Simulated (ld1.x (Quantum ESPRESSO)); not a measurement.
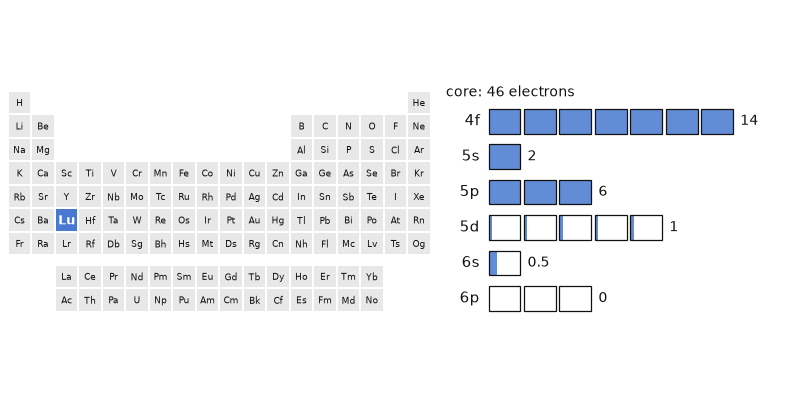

Left, the place of lutetium in the periodic table; right, the valence shells of the reference configuration: a box for each of the 2l + 1 orbitals, shaded by the share of the shell that is filled, with the electron count at the right.

Run report: Lu, pseudopotential generation (part 1 of 2)

- system: lutetium (Lu, Z = 71), core [Kr] 4d10, reference valence 4f14 5s2 5p6 5d1 6s0.5 6p0 (an ion of charge +1.5), valence charge 25.
- method: ultrasoft potential, PBEsol, scalar-relativistic, made with ld1.x (Quantum ESPRESSO) 7.5

## The input
```
 &input
   title='Lu', zed=71., rel=1, dft='PBESOL', iswitch=3,
   config='[Xe] 4f14 5d1 6s0.5 6p0',
   nld=4, rlderiv=2.90, eminld=-7.0, emaxld=5.0, deld=0.02
 /
 &inputp
   pseudotype=3, tm=.true., lloc=-2, rcloc=1.90,
   nlcc=.false.,
   which_augfun='PSQ', rmatch_augfun_nc=.true.,
   file_pseudopw='Lu.UPF', file_wfcaegen='ae.wfc', file_wfcncgen='nc.wfc', file_beta='beta', file_chi='chi', file_wfcusgen='us.wfc'
 /
8
5S  1  0   2.00   0.00  1.50  1.80  0.0
6S  2  0   0.50   0.00  1.50  1.80  0.0
5P  2  1   6.00   0.00  2.00  2.65  0.0
6P  3  1   0.00   0.00  2.00  2.65  0.0
5D  3  2   1.00   0.00  2.52  2.68  0.0
5D  3  2   0.00   0.60  2.52  2.68  0.0
4F  4  3  14.00   0.00  1.15  1.25  0.0
4F  4  3   0.00   2.00  1.15  1.25  0.0
 &test
   configts(1)='4f14 5s2 5p6 5d1 6s0.5 6p0'
 /
```

## Input of the test run
```
 &input
   title='Lu', zed=71., rel=1, dft='PBESOL', iswitch=2,
   config='[Xe] 4f14 5d1 6s0.5 6p0'
 /
 &test
   file_pseudo='Lu.UPF', nconf=8,
   configts(1)='4f14 5s2 5p6 5d1 6s0.5 6p0',
   configts(2)='4f14 5s2 5p6 5d1 6s2 6p0',
   configts(3)='4f14 5s2 5p6 5d1 6s1 6p0',
   configts(4)='4f14 5s2 5p6 5d1 6s0 6p0',
   configts(5)='4f13 5s2 5p6 5d2 6s2 6p0',
   configts(6)='4f13 5s2 5p6 5d2 6s1 6p0',
   configts(7)='4f14 5s2 5p6 5d1 6s0 6p2',
   configts(8)='4f14 5s2 5p6 5d1.5 6s1.5 6p0'
 /
```

Run as:
```bash
ld1.x < Lu.in > Lu.out
```

## Log
```
     Program LD1 v.7.5
     --------------------------- All-electron run ----------------------------

     Lu
     scalar relativistic calculation

     atomic number is 71.00
     dft =PBESOL   lsd =0 sic =0 latt =0  beta=0.20 tr2=1.0E-14
     Exchange-correlation= PBESOL
                           (   1   4  10   8   0   0   0)
     mesh =1271 r(mesh) = 100.71756 a.u. xmin = -7.00 dx = 0.01250
     1 Ry =  13.60569312 eV, c = 137.03599908

     n l     nl                  e(Ry)          e(Ha)          e(eV)
     1 0     1S 1( 2.00)     -4647.5387     -2323.7694    -63232.9855
     2 0     2S 1( 2.00)      -791.7867      -395.8933    -10772.8064
     2 1     2P 1( 6.00)      -696.6955      -348.3477     -9479.0246
     3 0     3S 1( 2.00)      -180.0197       -90.0099     -2449.2934
     3 1     3P 1( 6.00)      -151.4902       -75.7451     -2061.1294
     4 0     4S 1( 2.00)       -36.4372       -18.2186      -495.7529
     4 1     4P 1( 6.00)       -27.0760       -13.5380      -368.3873
     3 2     3D 1(10.00)      -117.2399       -58.6200     -1595.1305
     5 0     5S 1( 2.00)        -5.2683        -2.6341       -71.6787
     5 1     5P 1( 6.00)        -3.1059        -1.5529       -42.2579
     4 2     4D 1(10.00)       -14.8716        -7.4358      -202.3386
     4 3     4F 1(14.00)        -1.4865        -0.7432       -20.2243
     5 2     5D 1( 1.00)        -0.8343        -0.4171       -11.3511
     6 0     6S 1( 0.50)        -0.9707        -0.4853       -13.2068
     6 1     6P 1( 0.00)        -0.6273        -0.3137        -8.5354

     final scf error:  3.9E-15 reached in  34 iterations

     Etot =  -29116.796523 Ry,  -14558.398262 Ha, -396154.198220 eV

     Ekin =   31817.575676 Ry,   15908.787838 Ha,  432900.170566 eV
     Encl =  -71711.950721 Ry,  -35855.975361 Ha, -975690.794762 eV
     Eh   =   11368.458477 Ry,    5684.229238 Ha,  154675.757318 eV
     Exc  =    -590.879955 Ry,    -295.439978 Ha,   -8039.331342 eV

     normalization and overlap integrals

     s(1S/1S) =  1.000000  <r> =   0.0193  <r2> =    0.0005  r(max) =   0.0121
     s(2S/2S) =  1.000000  <r> =   0.0818  <r2> =    0.0079  r(max) =   0.0689
     s(2P/2P) =  1.000000  <r> =   0.0729  <r2> =    0.0065  r(max) =   0.0564
     s(3S/3S) =  1.000000  <r> =   0.2127  <r2> =    0.0517  r(max) =   0.1969
     s(3P/3P) =  1.000000  <r> =   0.2124  <r2> =    0.0523  r(max) =   0.1920
     s(4S/4S) =  1.000000  <r> =   0.4780  <r2> =    0.2581  r(max) =   0.4437
     s(4P/4P) =  1.000000  <r> =   0.5080  <r2> =    0.2937  r(max) =   0.4664
     s(3D/3D) =  1.000000  <r> =   0.1925  <r2> =    0.0435  r(max) =   0.1572
     s(5S/5S) =  1.000000  <r> =   1.1709  <r2> =    1.5444  r(max) =   1.0380
     s(5P/5P) =  1.000000  <r> =   1.3908  <r2> =    2.2019  r(max) =   1.1910
     s(4D/4D) =  1.000000  <r> =   0.5477  <r2> =    0.3483  r(max) =   0.4782
     s(4F/4F) =  1.000000  <r> =   0.7230  <r2> =    0.6944  r(max) =   0.4664
     s(5D/5D) =  1.000000  <r> =   2.3587  <r2> =    6.6531  r(max) =   1.7547
     s(6S/6S) =  1.000000  <r> =   3.2242  <r2> =   11.6817  r(max) =   2.8216
     s(6P/6P) =  1.000000  <r> =   4.1388  <r2> =   19.2661  r(max) =   3.6231

     ------------------------ End of All-electron run ------------------------

     --------------------- Generating US pseudopotential ---------------------

      Generating local potential from pseudized AE potential:
      Matching radius rcloc =   1.9000
      Enforcing V''(0)=0 (lloc=-2)

      Local pseudo, rcloc= 1.891 Estimated cut-off energy=     8.85 Ry
      Wfc-us  5S rcutus= 1.799  Estimated cut-off energy=    16.81 Ry
      Wfc-us  6S rcutus= 1.799  Estimated cut-off energy=    33.59 Ry
      Wfc-us  5P rcutus= 2.618  Estimated cut-off energy=    12.83 Ry
      Wfc-us  6P rcutus= 2.618  Estimated cut-off energy=    24.23 Ry
      Wfc-us  5D rcutus= 2.684  Estimated cut-off energy=    15.99 Ry
      Wfc-us  5D rcutus= 2.684  Estimated cut-off energy=    28.11 Ry
      Wfc-us  4F rcutus= 1.237  Estimated cut-off energy=   104.48 Ry
      Wfc-us  4F rcutus= 1.237  Estimated cut-off energy=   179.08 Ry

      Problem with multipole  3  1:  8  3 l3=  2      0.0000235
      Problem with multipole  5  2:  8  3 l3=  3     -0.0000178

     Q pseudized with Bessel functions
     Expected ecutrho=     515.3081 due to l1=  3   l2=  3

     ------------------- End of pseudopotential generation -------------------

     --------------------------- All-electron run ----------------------------

     Lu
     scalar relativistic calculation

     atomic number is 71.00
     dft =PBESOL   lsd =0 sic =0 latt =0  beta=0.20 tr2=1.0E-14
     Exchange-correlation= PBESOL
                           (   1   4  10   8   0   0   0)
     mesh =1271 r(mesh) = 100.71756 a.u. xmin = -7.00 dx = 0.01250
     1 Ry =  13.60569312 eV, c = 137.03599908

     n l     nl                  e(Ry)          e(Ha)          e(eV)
     1 0     1S 1( 2.00)     -4647.5387     -2323.7694    -63232.9855
     2 0     2S 1( 2.00)      -791.7867      -395.8933    -10772.8064
     2 1     2P 1( 6.00)      -696.6955      -348.3477     -9479.0246
     3 0     3S 1( 2.00)      -180.0197       -90.0099     -2449.2934
     3 1     3P 1( 6.00)      -151.4902       -75.7451     -2061.1294
     4 0     4S 1( 2.00)       -36.4372       -18.2186      -495.7529
     4 1     4P 1( 6.00)       -27.0760       -13.5380      -368.3873
     3 2     3D 1(10.00)      -117.2399       -58.6200     -1595.1305
     5 0     5S 1( 2.00)        -5.2683        -2.6341       -71.6787
     5 1     5P 1( 6.00)        -3.1059        -1.5529       -42.2579
     4 2     4D 1(10.00)       -14.8716        -7.4358      -202.3386
     4 3     4F 1(14.00)        -1.4865        -0.7432       -20.2243
     5 2     5D 1( 1.00)        -0.8343        -0.4171       -11.3511
     6 0     6S 1( 0.50)        -0.9707        -0.4853       -13.2068
     6 1     6P 1( 0.00)        -0.6273        -0.3137        -8.5354

     final scf error:  3.9E-15 reached in  34 iterations

     Etot =  -29116.796523 Ry,  -14558.398262 Ha, -396154.198220 eV

     Ekin =   31817.575676 Ry,   15908.787838 Ha,  432900.170566 eV
     Encl =  -71711.950721 Ry,  -35855.975361 Ha, -975690.794762 eV
     Eh   =   11368.458477 Ry,    5684.229238 Ha,  154675.757318 eV
     Exc  =    -590.879955 Ry,    -295.439978 Ha,   -8039.331342 eV

     normalization and overlap integrals

     s(1S/1S) =  1.000000  <r> =   0.0193  <r2> =    0.0005  r(max) =   0.0121
     s(2S/2S) =  1.000000  <r> =   0.0818  <r2> =    0.0079  r(max) =   0.0689
     s(2P/2P) =  1.000000  <r> =   0.0729  <r2> =    0.0065  r(max) =   0.0564
     s(3S/3S) =  1.000000  <r> =   0.2127  <r2> =    0.0517  r(max) =   0.1969
     s(3P/3P) =  1.000000  <r> =   0.2124  <r2> =    0.0523  r(max) =   0.1920
     s(4S/4S) =  1.000000  <r> =   0.4780  <r2> =    0.2581  r(max) =   0.4437
     s(4P/4P) =  1.000000  <r> =   0.5080  <r2> =    0.2937  r(max) =   0.4664
     s(3D/3D) =  1.000000  <r> =   0.1925  <r2> =    0.0435  r(max) =   0.1572
     s(5S/5S) =  1.000000  <r> =   1.1709  <r2> =    1.5444  r(max) =   1.0380
     s(5P/5P) =  1.000000  <r> =   1.3908  <r2> =    2.2019  r(max) =   1.1910
     s(4D/4D) =  1.000000  <r> =   0.5477  <r2> =    0.3483  r(max) =   0.4782
     s(4F/4F) =  1.000000  <r> =   0.7230  <r2> =    0.6944  r(max) =   0.4664
     s(5D/5D) =  1.000000  <r> =   2.3587  <r2> =    6.6531  r(max) =   1.7547
     s(6S/6S) =  1.000000  <r> =   3.2242  <r2> =   11.6817  r(max) =   2.8216
     s(6P/6P) =  1.000000  <r> =   4.1388  <r2> =   19.2661  r(max) =   3.6231

     ------------------------ End of All-electron run ------------------------

     Computing logarithmic derivative in   2.91127
     Computing logarithmic derivative in   2.91127
     Computing the partial wave expansion
     R is outside the sphere for l=    0 j= 0.00
     R is outside the sphere for l=    0 j= 0.00
     R is outside the sphere for l=    1 j= 0.00
     R is outside the sphere for l=    1 j= 0.00
     R is outside the sphere for l=    2 j= 0.00
     R is outside the sphere for l=    2 j= 0.00
     R is outside the sphere for l=    3 j= 0.00
     R is outside the sphere for l=    3 j= 0.00

     ---------------------- Testing the pseudopotential ----------------------

     Lu
     scalar relativistic calculation

     atomic number is 71.00   valence charge is 25.00
     dft =PBESOL   lsd =0 sic =0 latt =0  beta=0.20 tr2=1.0E-14
     mesh =1271 r(mesh) = 100.71756 xmin = -7.00 dx = 0.01250

     n l     nl             e AE (Ry)        e PS (Ry)    De AE-PS (Ry)
     4 3     4F   1(14.00)       -1.48646       -1.48645       -0.00001
     1 0     5S   1( 2.00)       -5.26829       -5.26826       -0.00002
     2 1     5P   1( 6.00)       -3.10590       -3.10588       -0.00002
     3 2     5D   1( 1.00)       -0.83429       -0.83428       -0.00001
     2 0     6S   1( 0.50)       -0.97068       -0.97067       -0.00001
     3 1     6P   1( 0.00)       -0.62734       -0.62733       -0.00001

     eps = 7.2E-16  iter =  6

     Etot =  -29116.796523 Ry,  -14558.398262 Ha, -396154.198220 eV
     Etotps =  -590.897572 Ry,    -295.448786 Ha,   -8039.571033 eV

     Ekin =     108.466130 Ry,      54.233065 Ha,    1475.756873 eV
     Encl =   -1183.167393 Ry,    -591.583696 Ha,  -16097.812460 eV
     Ehrt =     555.703791 Ry,     277.851895 Ha,    7560.735241 eV
     Ecxc =     -51.400743 Ry,     -25.700371 Ha,    -699.342735 eV
     Epseu=     -20.499356 Ry,     -10.249678 Ha,    -278.907952 eV

     ---------------------- End of pseudopotential test ----------------------
```

## Output of the test run (extracts)
```
     ---------------------- Testing the pseudopotential ----------------------

     Lu
     scalar relativistic calculation

     atomic number is 71.00   valence charge is 25.00
     dft =PBESOL   lsd =0 sic =0 latt =0  beta=0.20 tr2=1.0E-14
     mesh =1271 r(mesh) = 100.71756 xmin = -7.00 dx = 0.01250

     n l     nl             e AE (Ry)        e PS (Ry)    De AE-PS (Ry)
     4 3     4F   1(14.00)       -1.48646       -1.48645       -0.00001
     1 0     5S   1( 2.00)       -5.26829       -5.26826       -0.00002
     2 1     5P   1( 6.00)       -3.10590       -3.10588       -0.00002
     3 2     5D   1( 1.00)       -0.83429       -0.83428       -0.00001
     2 0     6S   1( 0.50)       -0.97068       -0.97067       -0.00001
     3 1     6P   1( 0.00)       -0.62734       -0.62733       -0.00001

     eps = 8.5E-16  iter =  6

     Etot =  -29116.796523 Ry,  -14558.398262 Ha, -396154.198218 eV
     Etotps =  -590.897572 Ry,    -295.448786 Ha,   -8039.571030 eV

     Ekin =     108.466130 Ry,      54.233065 Ha,    1475.756876 eV
     Encl =   -1183.167393 Ry,    -591.583696 Ha,  -16097.812461 eV
     Ehrt =     555.703791 Ry,     277.851895 Ha,    7560.735242 eV
     Ecxc =     -51.400743 Ry,     -25.700371 Ha,    -699.342735 eV
     Epseu=     -20.499356 Ry,     -10.249678 Ha,    -278.907953 eV

     ---------------------- End of pseudopotential test ----------------------

     ---------------------- Testing the pseudopotential ----------------------

     Lu
     scalar relativistic calculation

     atomic number is 71.00   valence charge is 25.00
     dft =PBESOL   lsd =0 sic =0 latt =0  beta=0.20 tr2=1.0E-14
     mesh =1271 r(mesh) = 100.71756 xmin = -7.00 dx = 0.01250

     n l     nl             e AE (Ry)        e PS (Ry)    De AE-PS (Ry)
     4 3     4F   1(14.00)       -0.70939       -0.72560        0.01620  !
     1 0     5S   1( 2.00)       -4.48969       -4.48925       -0.00043
     2 1     5P   1( 6.00)       -2.32834       -2.32834        0.00000
     3 2     5D   1( 1.00)       -0.12991       -0.13022        0.00031
     2 0     6S   1( 2.00)       -0.34365       -0.34330       -0.00035
     3 1     6P   1( 0.00)       -0.09697       -0.09631       -0.00066

     eps = 9.6E-15  iter = 11

     Etot =  -29117.769752 Ry,  -14558.884876 Ha, -396167.439666 eV
     Etotps =  -591.870720 Ry,    -295.935360 Ha,   -8052.811379 eV
     dEtot_ae =      -0.973228 Ry
     dEtot_ps =      -0.973148 Ry,   Delta E=      -0.000081 Ry

     Ekin =     109.837217 Ry,      54.918609 Ha,    1494.411469 eV
     Encl =   -1202.397037 Ry,    -601.198518 Ha,  -16359.445096 eV
     Ehrt =     574.198065 Ry,     287.099032 Ha,    7812.362661 eV
     Ecxc =     -51.834256 Ry,     -25.917128 Ha,    -705.240977 eV
     Epseu=     -21.674709 Ry,     -10.837354 Ha,    -294.899436 eV

     ---------------------- End of pseudopotential test ----------------------

     ---------------------- Testing the pseudopotential ----------------------

     Lu
     scalar relativistic calculation

     atomic number is 71.00   valence charge is 25.00
     dft =PBESOL   lsd =0 sic =0 latt =0  beta=0.20 tr2=1.0E-14
     mesh =1271 r(mesh) = 100.71756 xmin = -7.00 dx = 0.01250

     n l     nl             e AE (Ry)        e PS (Ry)    De AE-PS (Ry)
     4 3     4F   1(14.00)       -1.20411       -1.21102        0.00692  !
     1 0     5S   1( 2.00)       -4.98515       -4.98456       -0.00059
     2 1     5P   1( 6.00)       -2.82377       -2.82349       -0.00027
     3 2     5D   1( 1.00)       -0.58079       -0.58080        0.00000
     2 0     6S   1( 1.00)       -0.75168       -0.75140       -0.00028
     3 1     6P   1( 0.00)       -0.44006       -0.43929       -0.00077

     eps = 3.9E-15  iter =  9

     Etot =  -29117.226674 Ry,  -14558.613337 Ha, -396160.050714 eV
     Etotps =  -591.327789 Ry,    -295.663894 Ha,   -8045.424428 eV
     dEtot_ae =      -0.430151 Ry
     dEtot_ps =      -0.430217 Ry,   Delta E=       0.000066 Ry

     Ekin =     109.060030 Ry,      54.530015 Ha,    1483.837305 eV
     Encl =   -1190.154768 Ry,    -595.077384 Ha,  -16192.880539 eV
     Ehrt =     562.288529 Ry,     281.144264 Ha,    7650.325169 eV
     Ecxc =     -51.547722 Ry,     -25.773861 Ha,    -701.342489 eV
     Epseu=     -20.973858 Ry,     -10.486929 Ha,    -285.363873 eV

     ---------------------- End of pseudopotential test ----------------------
```

(Continued in part 2.) Outcome of the run: generated.

Run time: the run behind this took 2.4 s of wall time on one thread (processor not recorded).
